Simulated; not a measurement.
## Ta: single-point calculation

The run: single-point calculation of Ta (Im-3m, 2 atoms in the cell). Method and program: DFT, RPBE, all-electron LAPW, no spin polarisation.

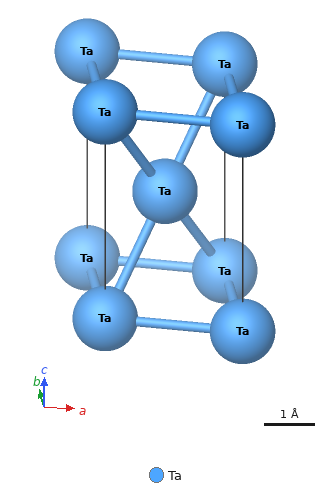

*The structure (ball-and-stick view of the cell of the calculation, seen at an oblique angle).*

Near neighbours in the crystal (not all of them lie inside the picture): Ta has 8 Ta at 2.84 Å.

Input
```yaml
crystal:
  lattice:
    - [-1.6403433495, 1.6403433495, 1.6403433495]
    - [1.6403433495, -1.6403433495, 1.6403433495]
    - [3.280686699, 3.280686699, 0.0]
  atoms:
    - { symbol: Ta, position: [0.0, 0.0, 0.0] }
    - { symbol: Ta, position: [0.5, 0.5, 0.5] }
kpoints:
  mp_grid: { grid: [15, 15, 9] }
scf:
  occupations: { method: fermi_dirac, width: 0.05 }
hamiltonian:
  xc: rpbe
  pseudopotentials: { kind: all_electron, lapw: { basis_error: 0.001 } }
output:
  forces: true
  stress: true
  eigenvalues: true
```

Machine: 2 threads of Intel Xeon (Granite Rapids), 64 GiB of memory available, shared host.

Launched with:
```bash
dft run input.yaml --threads 2 --pin off --max-ram 4096MiB --backend cpu --events-out ev --progress --plain --runs-dir out
```

Output
```
LAPW: plane waves up to 8.362 Å⁻¹, error target 1.0e-3 eV per atom; small_component_spin mean_spin; Ta in spheres of 1.421 Å, 37 of its electrons in bands, Dirac shells [] (how accurate: hamiltonian.pseudopotentials.lapw.basis_error, Limitations)
Engine: dft, x86_64-unknown-linux-gnu
Pseudopotentials: kind: all_electron
Pseudopotential: Ta, LAPW, valence charge 37, lapw/all_electron/scalar/gaussian/Ta, Koelling and Harmon's equation, gaussian nucleus
Functional definition: RPBE
  parameter kappa = 0.804
  parameter beta = 0.06672455060314922
  exchange = rpbe_x(kappa = kappa, mu = beta*pi^2/3)
  correlation = pbe_c(beta = beta)
Crystal: 2 atoms, lattice volume = 35.310 Å³
Basis set: ecut = 266.4006528348093 eV, 355 PW (Γ), exchange–correlation at level 2
Bands: 45, of which v1, the nominal top of the filled ones, is band 37 counted from 1 (36 counted from 0)
Symmetry: 16 space group operations
Space group: Im-3m (ITA 229), of the structure as read, at distance tolerance 3.3e-5 Å
k-points: 320 of 2025
Non-local potential: Ta, projectors of the file, none
Initial density: superposition of atomic densities (chi_scale 0.1, normalization cell)
Initial wavefunctions: plane waves of lowest kinetic energy (no species holds an atomic orbital)
Functional: x = rpbe, c = pbe(β = 0.06672455060314922)
iter 1 solved again at ethr=2.20e-4 eV; its pass at ethr=1.00e-1 eV (dr2=1.63e-1 eV) is discarded
SCF iter   1: F=—  HF=-849163.536881 eV  |F-HF|=—  |Δ(HF+E_count)|=         —  Δρ=2.66e-2  dr2=1.64e-1  ethr=2.20e-4  ⟨swp⟩=3.0  Hψ=90004  notcnv=0
preconditioner: auto → Kerker (q_TF=auto, 3.086 Å⁻¹)  [metal: Δε(μ)=0.001 eV  Ē_g=23.743 eV  σ=0.050 eV  W_gap=0.01  n_scr=22 (ndim 8)  ℏωp=44.2 eV  f_vac=0.000  D(μ)=2.39/eV (n_scr^D=22)]
SCF iter   2: F=—  HF=-849163.301568 eV  |F-HF|=—  |Δ(HF+E_count)|=   2.35e-1  Δρ=1.38e-2  dr2=5.12e-2  ethr=2.20e-4  ⟨swp⟩=2.0  Hψ=45125  notcnv=0
SCF iter   3: F=—  HF=-849163.278851 eV  |F-HF|=—  |Δ(HF+E_count)|=   2.27e-2  Δρ=9.46e-3  dr2=2.74e-2  ethr=6.92e-5  ⟨swp⟩=2.0  Hψ=42695  notcnv=0
SCF iter   4: F=—  HF=-849163.271358 eV  |F-HF|=—  |Δ(HF+E_count)|=         —  Δρ=5.06e-3  dr2=9.43e-3  ethr=3.70e-5  ⟨swp⟩=2.0  Hψ=42700  notcnv=0
the basis was enlarged: its passes take 346.1 KiB over the memory plan, 2 of 2 planned eigensolver slots
iter 5 solved again at ethr=1.06e-6 eV; its pass at ethr=1.27e-5 eV (dr2=7.84e-4 eV) is discarded
SCF iter   5: F=—  HF=-849163.272690 eV  |F-HF|=—  |Δ(HF+E_count)|=   1.33e-3  Δρ=1.38e-3  dr2=7.83e-4  ethr=1.06e-6  ⟨swp⟩=2.0  Hψ=71823  notcnv=0
SCF iter   6: F=—  HF=-849163.272775 eV  |F-HF|=—  |Δ(HF+E_count)|=   8.52e-5  Δρ=3.14e-4  dr2=1.95e-5  ethr=1.06e-6  ⟨swp⟩=2.0  Hψ=42697  notcnv=0
SCF iter   7: F=—  HF=-849163.272777 eV  |F-HF|=—  |Δ(HF+E_count)|=   2.67e-6  Δρ=5.54e-5  dr2=5.50e-7  ethr=2.63e-8  ⟨swp⟩=2.0  Hψ=42697  notcnv=0
SCF iter   8: F=-849163.272778 eV  HF=-849163.272778 eV  |F-HF|=2.21e-9  |Δ(HF+E_count)|=   1.32e-7  Δρ=5.61e-6  dr2=3.92e-9  ethr=7.43e-10  ⟨swp⟩=2.9  Hψ=43076  notcnv=0
SCF 1 converged in 8 iterations: F = -849163.272778 eV  dr2 = 3.92e-9
SCF converged after 8 iterations
Free energy (F): -849163.272778 eV
Harris-Foulkes:  -849163.272778 eV  (|F-HF|=2.21e-9)
Internal energy: -849163.251470 eV  (E = F + TS)
E sigma→0 (E₀):  -849163.262124 eV
Entropy (-TS):   -0.021307 eV (-10.654 meV/atom)
Fermi energy:    25.447071 eV
--- Per-component energies (eV) ---
  E_band       = -3653.643634
  E_kinetic    = 947918.770562
  E_xc         = -17273.428979
  E_electrostatic = -1779808.593054  (all electrons and nuclei)
  E_smearing   = -0.021307  (= −TS)
  E_closure    = 0.000000  (closes the sum)
  E_atoms      = -849144.806937  (free atoms, spherical and without spin; not in F)
  Σ components = -849163.272778   (vs F -849163.272778, Δ=0.00e0)
  Basis errors (estimates in eV, not in F): energy 2.7e-4 per atom: plane waves 2.2e-4 (1.1e-4 summed), levels above the bands 1.2e-82, relativity 1.4e-7, radial functions 4.9e-5, core shells 1.6e-6; eigenvalues (radial functions only) 1.2e-6; not estimated: angular momenta, meshes, grids; target (lapw.basis_error) 1.0e-3; muffin-tin radii Ta 1.421 Å
--- Forces (eV/Å), atoms counted from 1 ---
  atom   1  Ta    -0.00000000     0.00000000     0.00000000
  atom   2  Ta    -0.00000000     0.00000000     0.00000000
  max |Σ_I F_I| component: 6.41e-31 eV/Å
--- Stress (GPa, compression-positive) ---
       10.735172       0.366389       0.000000
        0.366389      10.735172      -0.000000
        0.000000      -0.000000      10.868851
  P = ⅓ Tr σ = 10.7797 GPa (107.797 kbar)
--- Band table (eV; the first three rows and the last of 320) ---
  k-point 0: bands = ["-190.5118", "-190.5118", "-190.5118", "-190.5118", "-190.4945", "-190.4945", "-190.4937", "-190.4937", "-190.4931", "-190.4931", "-41.6347", "-41.5084", "-8.7964", "-7.9507", "-7.5573", "-7.5485", "-7.5470", "-7.5451", "6.6186", "6.6193", "6.6201", "6.6256", "6.6265", "6.6355", "6.6678", "6.6754", "6.6754", "6.6754", "6.6757", "6.6826", "6.6961", "6.7282", "17.4682", "20.9895", "23.8536", "26.1913", "26.1930", "26.1946", "27.0970", "29.4407", "29.5429", "29.5430", "30.4966", "33.4519", "37.2169"]
  k-point 1: bands = ["-190.5118", "-190.5118", "-190.5118", "-190.5118", "-190.4945", "-190.4945", "-190.4937", "-190.4937", "-190.4931", "-190.4931", "-41.6309", "-41.5122", "-8.7616", "-7.9389", "-7.5862", "-7.5596", "-7.5570", "-7.5487", "6.6193", "6.6207", "6.6217", "6.6259", "6.6278", "6.6372", "6.6663", "6.6739", "6.6749", "6.6750", "6.6751", "6.6806", "6.6963", "6.7262", "17.6093", "20.9874", "23.9090", "26.0979", "26.1668", "26.3336", "26.7489", "29.3861", "29.4964", "29.5425", "30.4223", "33.0078", "37.4460"]
  k-point 2: bands = ["-190.5118", "-190.5118", "-190.5118", "-190.5118", "-190.4945", "-190.4945", "-190.4937", "-190.4937", "-190.4931", "-190.4931", "-41.6200", "-41.5233", "-8.6604", "-7.9048", "-7.7032", "-7.5957", "-7.5562", "-7.5494", "6.6211", "6.6249", "6.6263", "6.6266", "6.6314", "6.6420", "6.6620", "6.6699", "6.6734", "6.6738", "6.6738", "6.6752", "6.6970", "6.7207", "18.0179", "20.9318", "24.0723", "25.8411", "26.0403", "26.0559", "26.7461", "29.0605", "29.4864", "29.5492", "30.2359", "31.9486", "38.0828"]
  k-point 319: bands = ["-190.5118", "-190.5118", "-190.5118", "-190.5118", "-190.4945", "-190.4945", "-190.4937", "-190.4937", "-190.4931", "-190.4931", "-41.4712", "-41.4550", "-8.6350", "-8.5698", "-8.2241", "-8.1433", "-8.0736", "-7.9239", "6.6266", "6.6299", "6.6323", "6.6343", "6.6398", "6.6416", "6.6546", "6.6654", "6.6710", "6.6746", "6.6779", "6.6823", "6.6837", "6.6857", "22.3674", "22.4353", "23.0962", "23.8917", "26.0513", "27.1852", "27.1958", "27.5214", "32.6472", "32.8269", "32.9830", "33.3384", "36.9626"]
```

Results in brief

```csv
quantity,value
outcome,converged
space group (tolerance 0.01 Å),Im-3m (229)
electrons in bands (core shells apart),74
free energy,−849163.2728 eV
Fermi energy,25.447 eV
pressure,10.78 GPa
largest force (length of the vector),under 0.001 eV/Å
wall time,34 s (CPU time 63 s)
peak memory,1.2 GiB
```

Notes

Settings chosen away from the usual ones: hamiltonian.xc = "rpbe". Spin–orbit coupling is left out, which matters for Ta. The cell is under a pressure of 10.8 GPa at this level, so it is not at its equilibrium volume.
